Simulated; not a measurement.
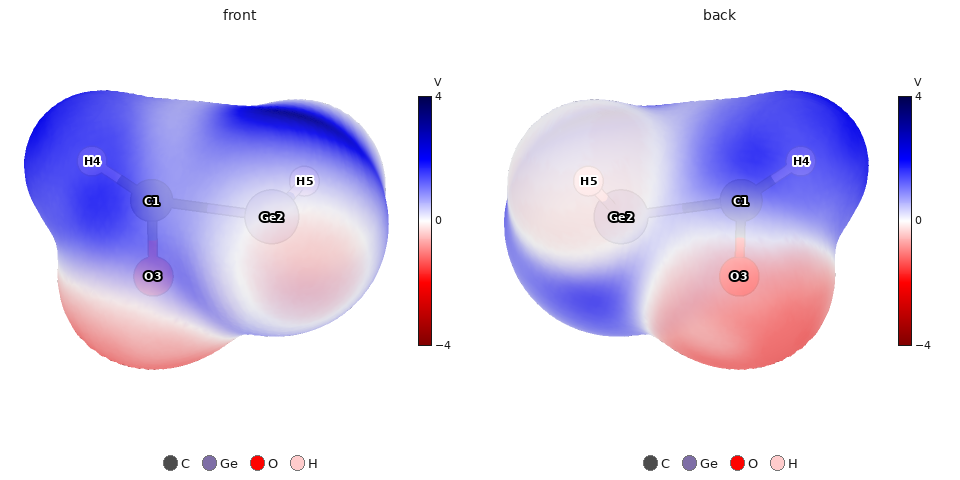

Figure 1: CH2GeO (SMILES O=[CH][GeH]). The electrostatic potential painted on the density surface at 0.004 e/bohr³, seen from the front and from behind; the colour scale runs from red (negative) to blue (positive).

Geometry: r2SCAN-D4/def2-TZVP.

Computed with isolated molecule in a Gaussian basis; Kohn-Sham density functional theory, functional PBE0.

```xyz
5

C    -2.4945    0.7442    0.1375
Ge   -1.5439   -0.9514    0.4727
O    -2.1115    1.1215    1.2449
H    -3.0964    1.4175   -0.5029
H    -2.9047   -1.5312    1.0691
```

> Where is the surface potential most negative and most positive?

The most negative region (about −1.1 V) lies over O3, the most positive (about +3.0 V) over Ge2. O3 is a likely acceptor of a hydrogen bond.

Cost: the run behind this (5 atoms in its input) took 7.5 s of wall time on 2 threads of Intel Xeon at 2.5 GHz (Skylake/Cascade Lake). The host was shared with other jobs. The program was a development build.
